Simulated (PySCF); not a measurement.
## Excited-state calculation, with input and output: C2H12OSi3

The run: excited-state calculation of C2H12OSi3, SMILES C[Si](O)([SiH3])C[SiH3]. Method and program: TDDFT CAM-B3LYP/def2-SVPD, vertical, gas phase, core orbitals frozen in the response (PySCF 2.14.0).

The geometry comes from this level: PBE0-D3(BJ)/def2-SVP.

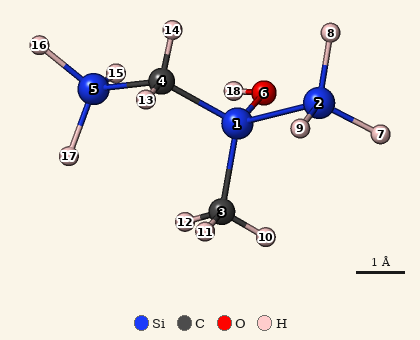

**Figure 1.** The structure (ball-and-stick view, seen at a tilt; atoms are numbered from 1 in the order of the input). Bond lengths as drawn: C–H 1.10 Å, C–Si 1.88 to 1.89 Å, H–O 0.96 Å, H–Si 1.49 to 1.50 Å, O–Si 1.68 Å and Si–Si 2.34 Å.

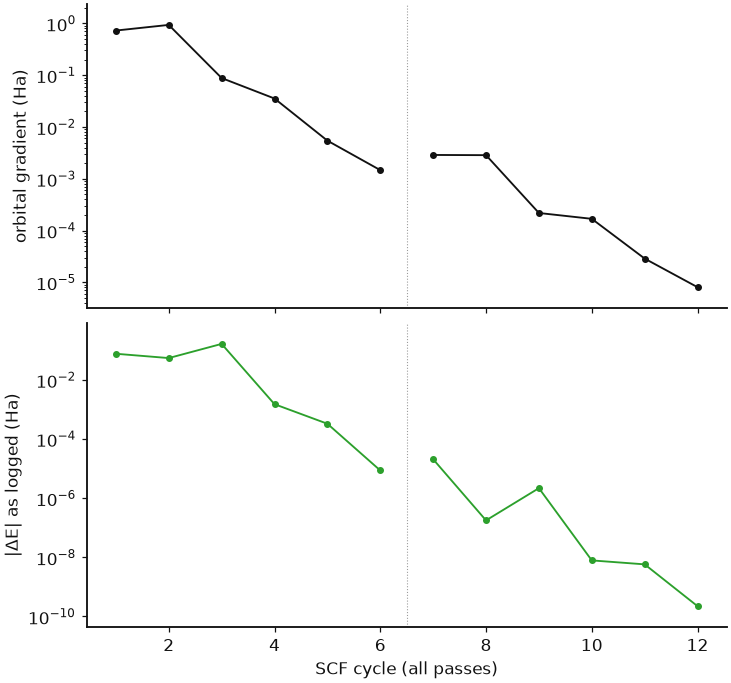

**Figure 2.** Convergence of the self-consistent field: orbital gradient and size of the energy change against the SCF cycle. The dotted line marks the change from a coarse to the final integration grid. The first 6 cycles use a coarse grid, the final grid takes over at cycle 7, and the field converges after 12 cycles in all.

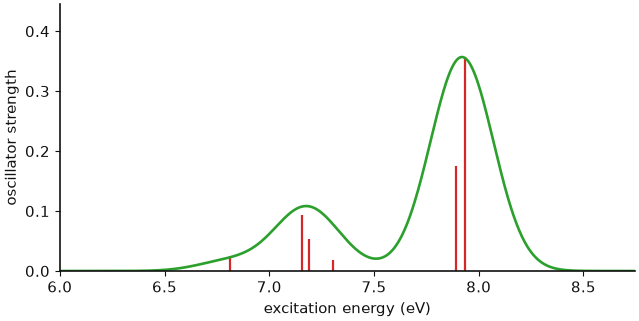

**Figure 3.** Computed excitations as sticks (degenerate states added up, dark ones marked on the axis), with a Gaussian envelope of 0.35 eV full width at half maximum, scaled to the tallest. Of the 6 states the lowest lies at 6.81 eV (f = 0.025); the strongest line is at 7.93 eV, or 156 nm (f = 0.357).

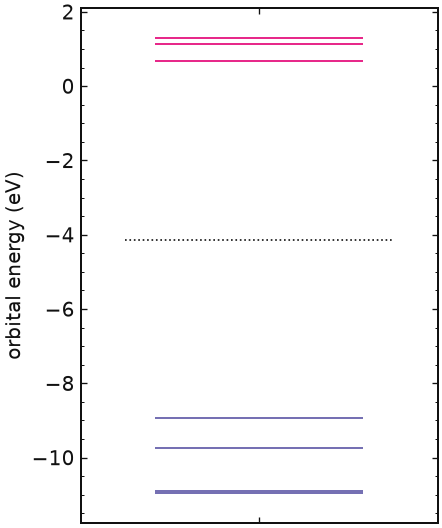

**Figure 4.** Orbital energies near the frontier; the dotted line parts filled from empty levels, and levels within 0.02 eV of each other stand side by side. Highest filled −8.95 eV, lowest empty 0.66 eV, 9.61 eV apart.

These pictures come from the run below.

The input:
```
{"job": {"kind": "uv", "xc": "CAM-B3LYP", "basis": "def2-SVPD", "nstates": 6, "ntriplets": 2, "ip": true}, "charge": 0, "multiplicity": 1}
Si     0.562551    -0.223082    -0.158271
Si     2.451421     1.022129    -0.767458
C      0.673265    -0.780622     1.631261
C     -1.002340     0.802830    -0.407592
Si    -2.604345    -0.118322    -0.068696
O      0.556032    -1.532644    -1.206038
H      3.712663     0.230972    -0.616023
H      2.349601     1.494536    -2.183981
H      2.557188     2.230814     0.113845
H      1.588669    -1.369353     1.796910
H      0.693917     0.084503     2.313318
H     -0.188321    -1.408641     1.911589
H     -0.963629     1.695899     0.240523
H     -1.019257     1.161847    -1.451267
H     -2.601297    -1.434252    -0.789605
H     -3.804300     0.648683    -0.522663
H     -2.750543    -0.409430     1.390749
H     -0.232434    -2.084926    -1.196987
```

The first line tells a small driver script what to run in PySCF; the rest is the geometry in Å.

Launch command:
```bash
OMP_NUM_THREADS=1 python <driver script> task.json out
```

Output:
```
coarse grid: 15576 points
cycle   1  E = -1026.4963416646  dE =  7.610e-02  |g| = 7.271e-01  |ddm| = 5.100e+00
cycle   2  E = -1026.4419501937  dE =  5.439e-02  |g| = 9.342e-01  |ddm| = 1.835e+00
cycle   3  E = -1026.6059195859  dE = -1.640e-01  |g| = 8.802e-02  |ddm| = 9.470e-01
cycle   4  E = -1026.6074184905  dE = -1.499e-03  |g| = 3.543e-02  |ddm| = 1.591e-01
cycle   5  E = -1026.6077452955  dE = -3.268e-04  |g| = 5.442e-03  |ddm| = 5.524e-02
cycle   6  E = -1026.6077539052  dE = -8.610e-06  |g| = 1.468e-03  |ddm| = 1.438e-02
final grid: 133872 points
cycle   7  E = -1026.7517600152  dE = -2.062e-05  |g| = 2.881e-03  |ddm| = 5.493e-02
cycle   8  E = -1026.7517601914  dE = -1.762e-07  |g| = 2.855e-03  |ddm| = 9.080e-03
cycle   9  E = -1026.7517623624  dE = -2.171e-06  |g| = 2.183e-04  |ddm| = 3.443e-03
cycle  10  E = -1026.7517623702  dE = -7.819e-09  |g| = 1.684e-04  |ddm| = 5.260e-04
cycle  11  E = -1026.7517623760  dE = -5.748e-09  |g| = 2.876e-05  |ddm| = 1.912e-04
cycle  12  E = -1026.7517623762  dE = -2.212e-10  |g| = 8.056e-06  |ddm| = 5.710e-05
converged SCF energy = -1026.7517623762

Static polarisability (au): isotropic 113.210, principal 98.187 106.041 135.402

Singlet excitations
state   eV       nm        f      main configurations
  1   6.8117    182.0   0.02505   H->L 0.61, H->L+1 0.15
  2   7.1557    173.3   0.09319   H->L+2 0.55, H->L+1 0.22
  3   7.1897    172.4   0.05415   H->L+1 0.47, H->L 0.27, H->L+2 0.18
  4   7.3053    169.7   0.01817   H-1->L 0.73
  5   7.8921    157.1   0.17461   H-1->L+1 0.38, H->L+4 0.22, H->L+3 0.08
  6   7.9338    156.3   0.35695   H->L+4 0.63, H-1->L+1 0.13

Triplet excitations (Tamm-Dancoff, eV): 6.1445 6.3731
Vertical ionisation energy (delta-SCF) = 9.5827 eV
```

Summary:

```json
{"quantity": "outcome", "value": "converged"}
{"quantity": "total energy", "value": "−1026.751762 hartree"}
{"quantity": "HOMO", "value": "−8.95 eV"}
{"quantity": "LUMO", "value": "0.66 eV"}
{"quantity": "dipole moment", "value": "1.64 D"}
{"quantity": "mean polarisability", "value": "113.21 a.u."}
{"quantity": "vertical ionisation energy", "value": "9.58 eV"}
{"quantity": "lowest singlet excitation", "value": "6.81 eV"}
{"quantity": "hardware", "value": "1 CPU thread, shared host"}
{"quantity": "wall time", "value": "3.6 min"}
{"quantity": "peak memory", "value": "1.3 GiB"}
```

Hardware: one thread of Arm Neoverse V1. The machine was shared with other jobs.
